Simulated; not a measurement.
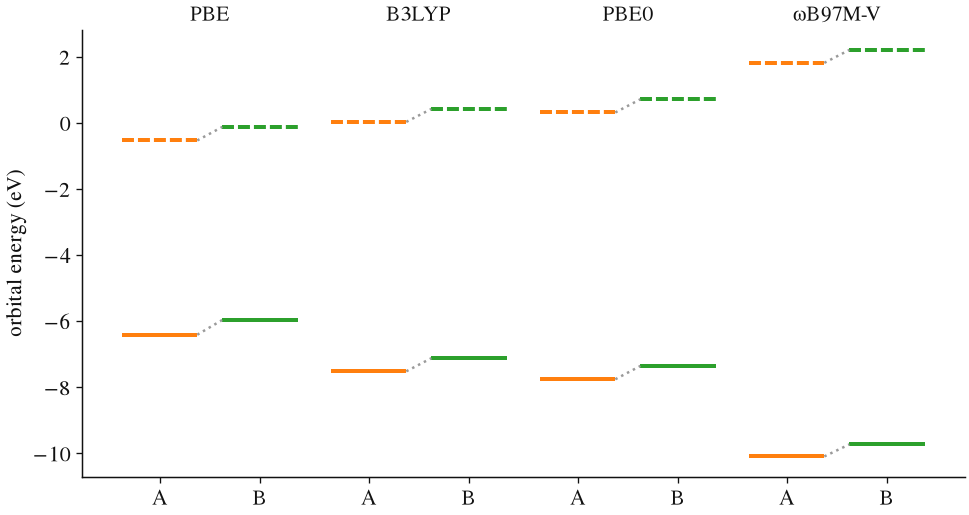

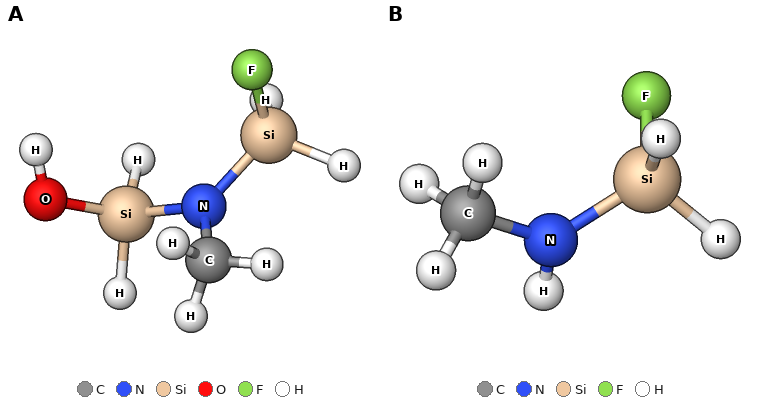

One change: A, CH₈FNOSi₂ (SMILES CN([SiH2]O)[SiH2]F), becomes B, CH₆FNSi (SMILES CN[SiH2]F). SiH₃O (bound through Si) on N is replaced by H. HOMO (solid) and LUMO (dashed) computed in def2-TZVPP at PBE0-D4/def2-TZVP geometries, both minima by their frequencies, gas phase. Empty levels above zero depend strongly on the basis.

> What does the change do to HOMO and LUMO?

PBE: the HOMO rises by 0.45 eV, the LUMO rises by 0.41 eV, and the separation goes from 5.88 to 5.84 eV. B3LYP: the HOMO rises by 0.40 eV, the LUMO rises by 0.39 eV, and the separation goes from 7.55 to 7.54 eV. PBE0: the HOMO rises by 0.40 eV, the LUMO rises by 0.40 eV, and the separation goes from 8.07 to 8.07 eV. ωB97M-V: the HOMO rises by 0.36 eV, the LUMO rises by 0.39 eV, and the separation goes from 11.91 to 11.93 eV.

> Do the functionals agree on the effect?

They agree on the direction for both levels; the HOMO shift lies between 0.36 and 0.45 eV and the LUMO shift between 0.39 and 0.41 eV, while the separations themselves differ by up to 6.1 eV between functionals.

Caveats: one conformer of each flexible molecule.
